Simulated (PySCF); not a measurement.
**C5H11BSSi (SMILES C=C[Si]1(SBC)CC1): density, localisation and related maps**

The calculation's input:

```
{"job": {"kind": "nmr", "xc": "PBE0", "basis": "pcSseg-1"}, "charge": 0, "multiplicity": 1}
C     -0.582000     2.616833     0.187004
C     -1.336658     1.604464     0.591795
Si    -1.098900    -0.168499     0.050305
S      0.537653    -0.507029    -1.332066
B      1.988335    -0.149163    -0.380577
C      3.407268    -0.299143    -1.045792
C     -1.649408    -1.616407     1.128154
C     -2.542193    -1.368705    -0.102037
H      0.240846     2.474648    -0.496174
H     -0.751928     3.629568     0.516937
H     -2.153026     1.795322     1.275931
H      1.875231     0.183686     0.738423
H      3.934539    -1.146665    -0.605966
H      3.371114    -0.463031    -2.120585
H      4.033644     0.571928    -0.856387
H     -2.111696    -1.436052     2.087396
H     -1.094506    -2.543999     1.123644
H     -2.534266    -2.142870    -0.854364
H     -3.543853    -1.025634     0.108296
```

Launched as:

```sh
OMP_NUM_THREADS=1 python probes_run.py task.json out
```

Geometry: GFN2-xTB.

The calculation used PySCF 2.14.0, PBE0/pcSseg-1, SCF density, gas phase, non-relativistic.

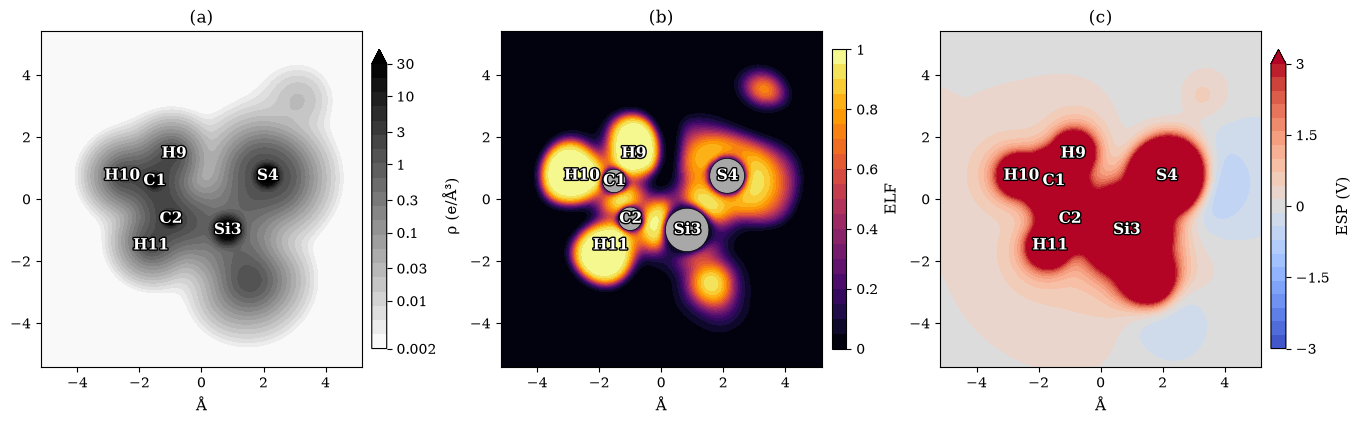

Figure 1. (a) electron density; (b) electron localisation function; (c) electrostatic potential on the plane of atoms C2, C1 and H9. Grey discs cover the atomic cores in the ELF map.

Describe what can be read from this map.

Answer. The plane passes through C, Si, S and H nuclei.
C–C (1.33 Å): the density is about 2.3 e/Å³ at the midpoint; the ELF peaks at about 0.90 between the atoms: a multiple bond.
C–Si (1.87 Å): the density is about 0.95 e/Å³ at the midpoint; the ELF peaks at about 0.95 between the atoms; a shared electron pair.
Si–S (2.17 Å): ρ at the midpoint is about 0.8 e/Å³; the ELF peaks at about 0.95 between the atoms (localised, covalent bonding).
C–H (1.08 Å): ρ is about 2 e/Å³ halfway; the ELF climbs to about 1 towards the hydrogen, as it does in any bond to H: a covalent bond by its length.
The ELF also peaks beside S4, away from the bonds: lone-pair regions.
In this plane, outside the dense part of the molecule, the potential is most negative (−0.7 V) near S4.

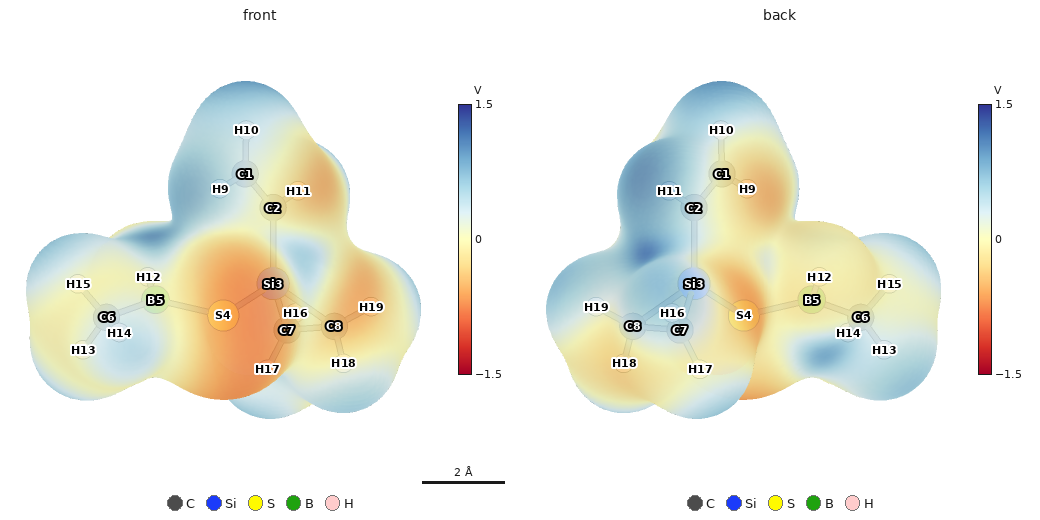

Figure 2. The electrostatic potential painted on the density surface at 0.002 e/bohr³, seen from the front and from behind; the colour scale runs from red (negative) to blue (positive).

Where is the surface potential most negative and most positive?

Answer. The most negative region (about −0.7 V) lies over S4, the most positive (about +1.0 V) over Si3, B5 and H11.

What dipole moment does the calculation give?

Answer. Its dipole moment is 1.32 D.

The PBE0/pcSseg-1 NMR shielding run behind this (19 atoms in its input) took 2.1 min on one thread of Intel Xeon at 2.5 GHz, with a peak memory of 0.92 GiB. The host was shared, so the time is rough.
